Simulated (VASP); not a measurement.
# InSe: structure and properties in VASP, part 2 of 5

What structure and properties does SCAN give InSe, and how near are they to the measured ones? Left out of this account: 1 further run (bands with SCAN: it shows nothing beyond the runs told). The start is a computed cell from the Materials Project.

VASP 6.6.1, plane waves and PAW; the level of theory is named at each step.

So far, gap on the k-mesh (eV): step 2 (full relaxation (SCAN)) 0.829. The relaxed cell has a = 4.026, c = 17.226 Å (conventional setting).

## Step 3: Second relaxation

Level of this step: SCAN; plane waves and PAW (In_d, Se) (VASP).

The basis stayed that of the start cell while the cell moved. A rerun from the cell reached resets it; the error of the finite cutoff stays.

INCAR reads:

```
SYSTEM = InSe
PREC = Accurate
ENCUT = 400
EDIFF = 1E-06
NELM = 100
ISMEAR = 0
SIGMA = 0.05
LREAL = .FALSE.
ALGO = Normal
METAGGA = SCAN
LASPH = .TRUE.
NBANDS = 47
LORBIT = 11
LWAVE = .FALSE.
LCHARG = .FALSE.
KPAR = 4
IBRION = 2
NSW = 60
ISIF = 3
EDIFFG = -0.01
```

POSCAR reads:

```
InSe
1.0
    4.0261119693      0.0000000000      0.0000000000
   -2.0130559846      3.4867152439      0.0000000000
    0.0000000000      0.0000000000     17.2258901675
In Se
4 4
Direct
    0.3333333300      0.6666666700      0.3304684201
    0.6666666700      0.3333333300      0.8304684201
    0.6666666700      0.3333333300      0.6695315799
    0.3333333300      0.6666666700      0.1695315799
    0.3333333300      0.6666666700      0.5960620382
    0.6666666700      0.3333333300      0.0960620382
    0.6666666700      0.3333333300      0.4039379618
    0.3333333300      0.6666666700      0.9039379618
```

KPOINTS reads:

```
Automatic mesh
0
Gamma
8 8 2
0 0 0
```

PAW data sets: In_d and Se (PBE family, release 64).

Run with:

```
> mpirun -np 4 vasp_std
```

The program printed:

```text
[banner, memory and clock lines left out]
running    4 mpi-ranks, on    1 nodes
 distrk:  each k-point on    1 cores,    4 groups
 distr:  one band on    1 cores,    1 groups

 POSCAR found type information on POSCAR InSe
 POSCAR found :  2 types and       8 ions
 [... a notice as in an earlier step ...]

 LDA part: xc-table for (None), standard interpolation
 POSCAR, INCAR and KPOINTS ok, starting setup
 FFT: planning ... GRIDC
 FFT: planning ... GRID_SOFT
 FFT: planning ... GRID
 WAVECAR not read
 entering main loop
       N       E                     dE             d eps       ncg     rms          rms(c)
DAV:   1     0.534721281145E+03    0.53472E+03   -0.30115E+04  1888   0.153E+03
DAV:   2    -0.125584948116E+03   -0.66031E+03   -0.64112E+03  1902   0.425E+02
DAV:   3    -0.226531013786E+03   -0.10095E+03   -0.98145E+02  2345   0.187E+02
DAV:   4    -0.232491403122E+03   -0.59604E+01   -0.59287E+01  2225   0.465E+01
DAV:   5    -0.232734520205E+03   -0.24312E+00   -0.24306E+00  2592   0.881E+00    0.894E+00
DAV:   6    -0.218557817337E+03    0.14177E+02   -0.60680E+00  2434   0.396E+01    0.559E+00
DAV:   7    -0.218595597706E+03   -0.37780E-01   -0.18471E+00  2248   0.641E+00    0.380E+00
DAV:   8    -0.218623040926E+03   -0.27443E-01   -0.16485E-01  3091   0.277E+00    0.355E+00
DAV:   9    -0.218621354051E+03    0.16869E-02   -0.12186E-02  2497   0.797E-01    0.278E+00
DAV:  10    -0.218610499988E+03    0.10854E-01   -0.18746E-02  2251   0.105E+00    0.387E-01
DAV:  11    -0.218609652665E+03    0.84732E-03   -0.24086E-03  2555   0.272E-01    0.248E-01
DAV:  12    -0.218609644275E+03    0.83902E-05   -0.18589E-04  2539   0.111E-01    0.318E-01
DAV:  13    -0.218610055185E+03   -0.41091E-03   -0.10243E-03  2701   0.294E-01    0.595E-02
DAV:  14    -0.218609998445E+03    0.56740E-04   -0.83771E-05  2163   0.533E-02    0.541E-02
DAV:  15    -0.218610097345E+03   -0.98900E-04   -0.21763E-05  2837   0.319E-02    0.540E-02
DAV:  16    -0.218609957811E+03    0.13953E-03   -0.24094E-05  2442   0.441E-02    0.194E-02
DAV:  17    -0.218609975980E+03   -0.18168E-04   -0.30357E-06  1651   0.189E-02    0.152E-02
DAV:  18    -0.218609971740E+03    0.42391E-05   -0.48781E-07  1304   0.466E-03    0.105E-02
DAV:  19    -0.218609967485E+03    0.42551E-05   -0.30667E-07  1220   0.395E-03    0.653E-03
DAV:  20    -0.218609961237E+03    0.62479E-05   -0.14013E-07  1220   0.305E-03    0.177E-03
DAV:  21    -0.218609958555E+03    0.26829E-05   -0.44233E-08  1234   0.168E-03    0.695E-04
DAV:  22    -0.218609956881E+03    0.16734E-05   -0.21013E-08  1234   0.124E-03    0.302E-04
DAV:  23    -0.218609956540E+03    0.34103E-06   -0.11050E-08  1178   0.887E-04
   1 F= -.21860996E+03 E0= -.21860996E+03  d E =-.218610E+03
 curvature:   0.00 expect dE= 0.000E+00 dE for cont linesearch  0.000E+00
 trial: gam= 0.00000 g(F)=  0.240E-03 g(S)=  0.470E-03 ort = 0.000E+00 (trialstep = 0.100E+01)
 search vector abs. value=  0.709E-03
 bond charge predicted
       N       E                     dE             d eps       ncg     rms          rms(c)
DAV:   1    -0.218612517942E+03   -0.25611E-02   -0.14190E-01  2833   0.268E+00    0.312E-01
DAV:   2    -0.218610403304E+03    0.21146E-02   -0.77954E-03  2235   0.104E+00    0.129E-01
DAV:   3    -0.218609684130E+03    0.71917E-03   -0.13977E-03  2453   0.347E-01    0.656E-02
DAV:   4    -0.218609865890E+03   -0.18176E-03   -0.27531E-04  2056   0.105E-01    0.439E-02
DAV:   5    -0.218610040520E+03   -0.17463E-03   -0.23248E-05  2888   0.340E-02    0.332E-02
DAV:   6    -0.218610173620E+03   -0.13310E-03   -0.57173E-06  1939   0.168E-02    0.676E-03
DAV:   7    -0.218610188007E+03   -0.14388E-04   -0.29644E-06  1581   0.153E-02    0.385E-03
DAV:   8    -0.218610169273E+03    0.18734E-04   -0.15477E-06  1258   0.103E-02    0.423E-03
DAV:   9    -0.218610178606E+03   -0.93332E-05   -0.35325E-07  1129   0.491E-03    0.142E-03
DAV:  10    -0.218610183987E+03   -0.53809E-05   -0.14781E-07  1115   0.387E-03    0.798E-04
DAV:  11    -0.218610184050E+03   -0.62329E-07   -0.66378E-08  1080   0.182E-03
   2 F= -.21861018E+03 E0= -.21861018E+03  d E =-.227509E-03
 trial-energy change:   -0.000228  1 .order   -0.000351   -0.000709    0.000007
 step:   0.8852(harm=  0.9906)  dis= 0.00147  next Energy=  -218.610185 (dE=-0.228E-03)
 reached required accuracy - stopping structural energy minimisation
```

Wall time 3.2 min (4 MPI ranks of Intel Xeon 6975P-C (Granite Rapids), shared host); peak memory 1.5 GiB; 13 min of CPU time.

OUTCAR, selected parts (step 3):

```text
  LATTYP: Found a hexagonal cell.
 ALAT       =     4.0261119693
 C/A-ratio  =     4.2785422509

 Found     20 irreducible k-points:

   dimension x,y,z NGX =    28 NGY =   28 NGZ =  112
   dimension x,y,z NGXF=    56 NGYF=   56 NGZF=  224

   ENCUT  =  400.0 eV  29.40 Ry    5.42 a.u.   6.57  6.57 28.09*2*pi/ulx,y,z

   NELECT =      76.0000    total number of electrons

 E-fermi :   3.7242

 k-point     1 :       0.0000    0.0000    0.0000
  band No.  band energies     occupation
    ...
     34       2.2134      2.00000
     35       2.2134      2.00000
     36       2.3004      2.00000
     37       2.3004      2.00000
     38       3.4516      2.00000
     39       4.2789      0.00000
     40       5.3382      0.00000
     41       6.0109      0.00000
     42       6.0338      0.00000
     43       7.9892      0.00000
    ...

 k-point     2 :       0.1250   -0.0000    0.0000
  band No.  band energies     occupation
    ...
     34       1.9946      2.00000
     35       2.0311      2.00000
     36       2.1428      2.00000
     37       2.4505      2.00000
     38       3.3376      2.00000
     39       5.1093      0.00000
     40       5.7582      0.00000
     41       6.5861      0.00000
     42       6.7036      0.00000
     43       7.3542      0.00000
    ...

  Total        0.0240998      0.0240998     -0.0029602      0.0000000      0.0000000      0.0000000
  in kB        0.1599012      0.1599012     -0.0196408      0.0000000      0.0000000      0.0000000
  external PRESSURE =       0.1000539 kB  Pullay stress =       0.0000000 kB

  energy-cutoff  :      400.00
  volume of cell :      241.47
      direct lattice vectors                 reciprocal lattice vectors
     4.026642910  0.000000000 -0.000000000     0.248345836  0.143382535  0.000000000
    -2.013321455  3.487175052 -0.000000000    -0.000000000  0.286765071  0.000000000
     0.000000000 -0.000000000 17.197076582     0.000000000  0.000000000  0.058149418

 POSITION                                       TOTAL-FORCE (eV/Angst)
 -----------------------------------------------------------------------------------
     -0.00000      2.32478      5.68144         0.000000     -0.000000      0.003553
      2.01332      1.16239     14.27997        -0.000000      0.000000      0.003553
      2.01332      1.16239     11.51564        -0.000000      0.000000     -0.003553
     -0.00000      2.32478      2.91710        -0.000000     -0.000000     -0.003553
     -0.00000      2.32478     10.25090         0.000000     -0.000000      0.003659
      2.01332      1.16239      1.65236        -0.000000      0.000000      0.003659
      2.01332      1.16239      6.94617        -0.000000      0.000000     -0.003659
     -0.00000      2.32478     15.54471         0.000000     -0.000000     -0.003659
 -----------------------------------------------------------------------------------
    total drift:                                0.000008     -0.000005      0.000007

  FREE ENERGIE OF THE ION-ELECTRON SYSTEM (eV)
  ---------------------------------------------------
  free  energy   TOTEN  =      -218.6101840496 eV

  energy  without entropy=     -218.6101840496  energy(sigma->0) =     -218.61018405

 total charge
# of ion       s       p       d       tot
------------------------------------------
    1        0.868   0.701   9.883  11.452
    2        0.868   0.701   9.883  11.452
    3        0.868   0.701   9.883  11.452
    4        0.868   0.701   9.883  11.452
    5        1.471   2.376   0.022   3.869
    6        1.471   2.376   0.022   3.869
    7        1.471   2.376   0.022   3.869
    8        1.471   2.376   0.022   3.869
--------------------------------------------------
tot          9.357  12.309  39.620  61.285

[... 4 parts as in an earlier step ...]

[... 7 further parts left out ...]
```

The steps of the relaxation:

```
step  energy less that of the first step (eV)  largest force (eV/Å)  pressure (GPa)  volume (Å³)
   1                                   0.0000                0.0344           -0.05       241.82
   2                                  -0.0002                0.0037            0.01       241.47
```

```
conventional cell, symmetrised  before   after  change
                         a (Å)   4.026   4.027  +0.0 %
                         b (Å)   4.026   4.027  +0.0 %
                         c (Å)  17.226  17.197  -0.2 %
              volume (Å³/atom)   30.23   30.18  -0.1 %
```

Final coordinates:

```xyz
8
Lattice="4.0266 0.0000 0.0000 -2.0133 3.4872 0.0000 0.0000 0.0000 17.1971" Properties=species:S:1:pos:R:3 pbc="T T T"
In    0.0000    2.3248    5.6814
In    2.0133    1.1624   14.2800
In    2.0133    1.1624   11.5156
In    0.0000    2.3248    2.9171
Se    0.0000    2.3248   10.2509
Se    2.0133    1.1624    1.6524
Se    2.0133    1.1624    6.9462
Se    0.0000    2.3248   15.5447
```

Numbers from this step:

* free energy (TOTEN): -218.6102 eV
* Fermi energy: 3.724 eV
* pressure: 0.01001 GPa
* SCF cycles over all ionic steps: 34
* gap on the k-mesh: 0.8273 eV
* least direct gap on the k-mesh: 0.8273 eV

It ends with a largest force of 0.004 eV/Å and a pressure of 0.01 GPa. The volume moved by only 0.14 %, so the volume is settled.

## Step 4: Single point with fields (SCAN)

The relaxed cell gets a fresh self-consistent run, on a basis set for its own volume, to fix the density and to check the remaining stress.

INCAR, as its differences from that of step 3:

```diff
@@ -14,7 +14,5 @@
 LWAVE = .FALSE.
-LCHARG = .FALSE.
-KPAR = 4
-IBRION = 2
-NSW = 60
-ISIF = 3
-EDIFFG = -0.01
+LCHARG = .TRUE.
+ISIF = 2
+LELF = .TRUE.
+LVHAR = .TRUE.
```

POSCAR reads:

```
InSe
1.0
    4.0266429097      0.0000000000      0.0000000000
   -2.0133214548      3.4871750518      0.0000000000
    0.0000000000      0.0000000000     17.1970765823
In Se
4 4
Direct
    0.3333333300      0.6666666700      0.3303722046
    0.6666666700      0.3333333300      0.8303722046
    0.6666666700      0.3333333300      0.6696277954
    0.3333333300      0.6666666700      0.1696277954
    0.3333333300      0.6666666700      0.5960840305
    0.6666666700      0.3333333300      0.0960840305
    0.6666666700      0.3333333300      0.4039159695
    0.3333333300      0.6666666700      0.9039159695
```

KPOINTS is that of step 3.

Run with:

```
> mpirun -np 4 vasp_std
```

The program printed:

```text
[banner, memory and clock lines left out]
running    4 mpi-ranks, on    1 nodes
 distrk:  each k-point on    4 cores,    1 groups
 distr:  one band on    1 cores,    4 groups

 POSCAR found type information on POSCAR InSe
 POSCAR found :  2 types and       8 ions
 [... a notice as in an earlier step ...]

 LDA part: xc-table for (None), standard interpolation
|                                                                             |
|           W    W    AA    RRRRR   N    N  II  N    N   GGGG   !!!           |
|           W    W   A  A   R    R  NN   N  II  NN   N  G    G  !!!           |
|           W    W  A    A  R    R  N N  N  II  N N  N  G       !!!           |
|           W WW W  AAAAAA  RRRRR   N  N N  II  N  N N  G  GGG   !            |
|           WW  WW  A    A  R   R   N   NN  II  N   NN  G    G                |
|           W    W  A    A  R    R  N    N  II  N    N   GGGG   !!!           |
|                                                                             |
|     The number of bands has been changed from the values supplied in        |
|     The orbitals not found in the WAVECAR file will be initialized with     |
|     random numbers, which is usually adequate. For correlated               |
|     calculations, however, you should redo the groundstate calculation.     |
|     I found NBANDS = 47. Now, NBANDS = 48.                                  |
|                                                                             |

 POSCAR, INCAR and KPOINTS ok, starting setup
 FFT: planning ... GRIDC
 FFT: planning ... GRID_SOFT
 FFT: planning ... GRID
 WAVECAR not read
 entering main loop
       N       E                     dE             d eps       ncg     rms          rms(c)
DAV:   1     0.529975807179E+03    0.52998E+03   -0.30132E+04  1936   0.149E+03
DAV:   2    -0.125496269919E+03   -0.65547E+03   -0.63484E+03  1936   0.418E+02
DAV:   3    -0.226362115071E+03   -0.10087E+03   -0.97553E+02  2368   0.184E+02
DAV:   4    -0.232465922450E+03   -0.61038E+01   -0.60604E+01  2272   0.459E+01
DAV:   5    -0.232731370393E+03   -0.26545E+00   -0.26534E+00  2600   0.898E+00    0.899E+00
DAV:   6    -0.218558366511E+03    0.14173E+02   -0.59539E+00  2496   0.387E+01    0.562E+00
DAV:   7    -0.218595815464E+03   -0.37449E-01   -0.18257E+00  2192   0.630E+00    0.376E+00
DAV:   8    -0.218622539307E+03   -0.26724E-01   -0.16477E-01  3176   0.271E+00    0.350E+00
DAV:   9    -0.218621148907E+03    0.13904E-02   -0.12715E-02  2504   0.806E-01    0.275E+00
DAV:  10    -0.218610413739E+03    0.10735E-01   -0.17793E-02  2288   0.104E+00    0.365E-01
DAV:  11    -0.218609595507E+03    0.81823E-03   -0.24587E-03  2464   0.278E-01    0.248E-01
DAV:  12    -0.218609570355E+03    0.25153E-04   -0.22351E-04  2528   0.124E-01    0.327E-01
DAV:  13    -0.218610035085E+03   -0.46473E-03   -0.11100E-03  2736   0.309E-01    0.614E-02
DAV:  14    -0.218610016528E+03    0.18557E-04   -0.93672E-05  2088   0.548E-02    0.618E-02
DAV:  15    -0.218610119339E+03   -0.10281E-03   -0.29867E-05  2944   0.380E-02    0.592E-02
DAV:  16    -0.218609946741E+03    0.17260E-03   -0.41150E-05  2360   0.586E-02    0.287E-02
DAV:  17    -0.218609977529E+03   -0.30788E-04   -0.54666E-06  1640   0.250E-02    0.166E-02
DAV:  18    -0.218609974036E+03    0.34922E-05   -0.76275E-07  1088   0.556E-03    0.111E-02
DAV:  19    -0.218609972021E+03    0.20156E-05   -0.39608E-07  1064   0.407E-03    0.710E-03
DAV:  20    -0.218609966720E+03    0.53006E-05   -0.17677E-07  1056   0.312E-03    0.264E-03
DAV:  21    -0.218609964318E+03    0.24020E-05   -0.63819E-08  1048   0.174E-03    0.856E-04
DAV:  22    -0.218609962648E+03    0.16703E-05   -0.23714E-08  1032   0.134E-03    0.360E-04
DAV:  23    -0.218609962321E+03    0.32722E-06   -0.10785E-08  1032   0.796E-04
   1 F= -.21860996E+03 E0= -.21860996E+03  d E =-.201707E-16
```

Elapsed: 2.1 min, on 4 MPI ranks; peak memory 0.83 GiB; 8.2 min of CPU time.

Parts of OUTCAR (step 4):

```text
  LATTYP: Found a hexagonal cell.
 ALAT       =     4.0266429097
 C/A-ratio  =     4.2708223619

 Found     20 irreducible k-points:

   k-points           NKPTS =     20   k-points in BZ     NKDIM =     20   number of bands    NBANDS=     48

   ENCUT  =  400.0 eV  29.40 Ry    5.42 a.u.   6.57  6.57 28.04*2*pi/ulx,y,z

   NELECT =      76.0000    total number of electrons

 E-fermi :   3.7256

 k-point     2 :       0.1250    0.0000    0.0000
  band No.  band energies     occupation
    ...
     34       1.9946      2.00000
     35       2.0311      2.00000
     36       2.1428      2.00000
     37       2.4504      2.00000
     38       3.3376      2.00000
     39       5.1093      0.00000
     40       5.7582      0.00000
     41       6.5861      0.00000
     42       6.7036      0.00000
     43       7.3542      0.00000
    ...

 k-point     3 :       0.2500    0.0000    0.0000
  band No.  band energies     occupation
    ...
     34       1.6150      2.00000
     35       1.6338      2.00000
     36       1.7928      2.00000
     37       2.5499      2.00000
     38       2.8826      2.00000
     39       5.7628      0.00000
     40       5.8149      0.00000
     41       5.8445      0.00000
     42       6.2153      0.00000
     43       7.8066      0.00000
    ...

  Total        0.0223942      0.0223942     -0.0086597      0.0000000      0.0000000      0.0000000
  in kB        0.1485847      0.1485847     -0.0574568      0.0000000      0.0000000      0.0000000
  external PRESSURE =       0.0799042 kB  Pullay stress =       0.0000000 kB

  energy-cutoff  :      400.00
  volume of cell :      241.47
      direct lattice vectors                 reciprocal lattice vectors
     4.026642910  0.000000000  0.000000000     0.248345836  0.143382535  0.000000000
    -2.013321455  3.487175052  0.000000000     0.000000000  0.286765071  0.000000000
     0.000000000  0.000000000 17.197076582     0.000000000  0.000000000  0.058149418

 POSITION                                       TOTAL-FORCE (eV/Angst)
 -----------------------------------------------------------------------------------
     -0.00000      2.32478      5.68144         0.000000     -0.000000      0.003699
      2.01332      1.16239     14.27997        -0.000000      0.000000      0.003699
      2.01332      1.16239     11.51564        -0.000000      0.000000     -0.003699
     -0.00000      2.32478      2.91710         0.000000     -0.000000     -0.003699
     -0.00000      2.32478     10.25090         0.000000     -0.000000      0.003754
      2.01332      1.16239      1.65236         0.000000      0.000000      0.003754
      2.01332      1.16239      6.94617        -0.000000      0.000000     -0.003754
     -0.00000      2.32478     15.54471         0.000000     -0.000000     -0.003754
 -----------------------------------------------------------------------------------
    total drift:                                0.000008     -0.000005      0.000007

  FREE ENERGIE OF THE ION-ELECTRON SYSTEM (eV)
  ---------------------------------------------------
  free  energy   TOTEN  =      -218.6099623207 eV

  energy  without entropy=     -218.6099623207  energy(sigma->0) =     -218.60996232

[... 7 parts as in an earlier step ...]

[... 4 further parts left out ...]
```

Numbers from this step:

```
SCF cycles          : 23
bands               : 48
free energy (TOTEN) : -218.6100 eV
Fermi energy        : 3.726 eV
pressure            : 0.007990 GPa
```

Valence electrons inside each PAW sphere by angular momentum. Sphere charges, by row:

```
atom  s (e)  p (e)  d (e)  tot (e)
 In1  0.868  0.701  9.883    11.45
 In2  0.868  0.701  9.883    11.45
 In3  0.868  0.701  9.883    11.45
 In4  0.868  0.701  9.883    11.45
 Se5  1.471  2.376  0.022    3.869
 Se6  1.471  2.376  0.022    3.869
 Se7  1.471  2.376  0.022    3.869
 Se8  1.471  2.376  0.022    3.869
```

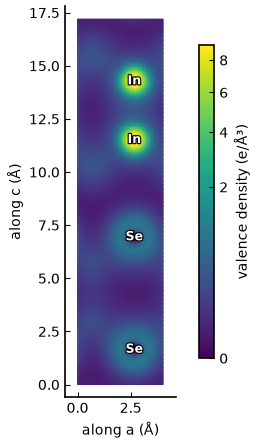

Valence density in the ac plane at fractional y = 0.333, with atoms of In and Se within 0.2 Å of it. It is the smooth field of the valence electrons, not physical close to the nuclei. The colour scale is stretched toward low values.

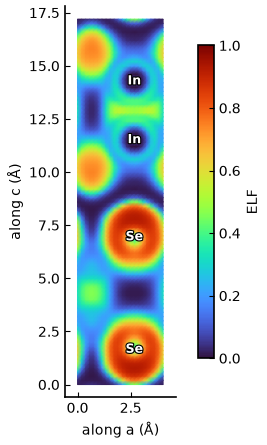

ELF in the ac plane at fractional y = 0.333, with atoms of In and Se within 0.2 Å of it. It is the smooth field of the valence electrons, not physical close to the nuclei.

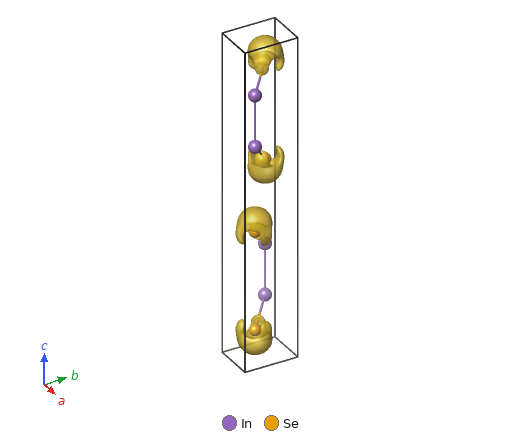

Surface of ELF = 0.85.

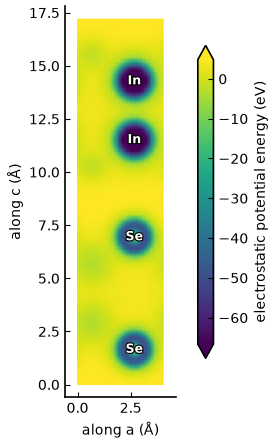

Electrostatic potential energy in the ac plane at fractional y = 0.333, with atoms of In and Se within 0.2 Å of it. With pseudopotentials it is smooth inside the atoms' cores, unlike the true potential.

In this run the pressure is 0.01 GPa, small enough to go on.

[end of part 2 of 5]

[Lines on the potential files, build, host, timing and source positions are cut from VASP's logs without a mark.]

[Logs are printed without paths, hosts, clocks, repeated set-up lines and the standing remarks that a program may print on its own settings, such as how far it seeks lower states.]

[Hosts, paths, dates, database ids (printed as entryN), source tags and the programs' standing remarks are cut or masked in the printed files.]

[A measured line is paired with the nearest computed mode of its activity, which favours agreement.]

[In band tables of VASP the shares of atoms and orbitals are scaled to a sum of 1 inside the atoms' spheres.]
